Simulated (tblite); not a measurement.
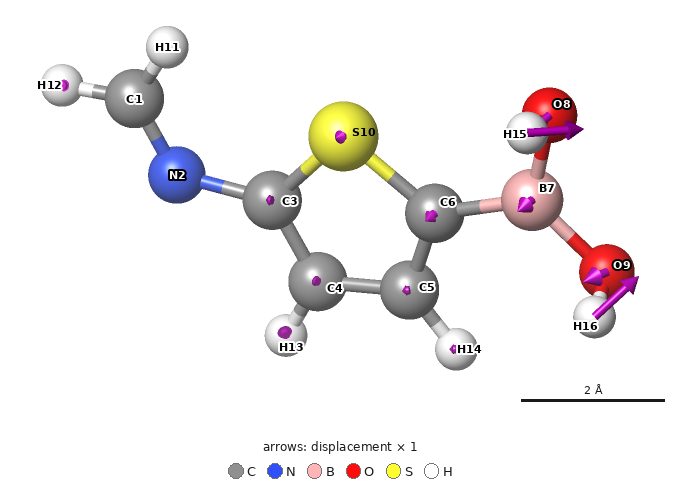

This is a relaxation of C5H6BNO2S. The starting structure is drawn; purple arrows show the displacements, at their true length. The two geometries are superimposed by the best rigid fit.

A ball-and-stick model, seen at a tilt.

Computed with GFN2-xTB geometry optimisation, gas phase in tblite 0.8.0. 

**Atoms of which element are displaced furthest, and by how much?**

Hydrogen: up to 0.85 Å, against 0.44 Å for oxygen.

**What happened in the run?**

The largest move after the best rigid fit is that of H16, 0.85 Å. By element the largest moves are H 0.85 Å, O 0.44 Å, B 0.33 Å, C 0.20 Å, S 0.18 Å, N 0.07 Å. Some distances before and after: B7–O8 1.467 → 1.355 Å, N2–C3 1.450 → 1.348 Å, C3–S10 1.677 → 1.769 Å, C6–S10 1.683 → 1.729 Å. Bond angles that change, for instance: B7–O8–H15 104.8° → 117.7°, B7–O9–H16 104.2° → 116.9°, O8–B7–O9 119.5° → 124.2°. Among other motions, torsion angles change about B7–O8 by about 90°, B7–O9 by about 90°. After 67 geometry steps the energy has fallen by 38.2 kcal/mol. The run took 1.8 s on 1 thread of Intel(R) Xeon(R) Processor @ 2.50GHz (shared host).
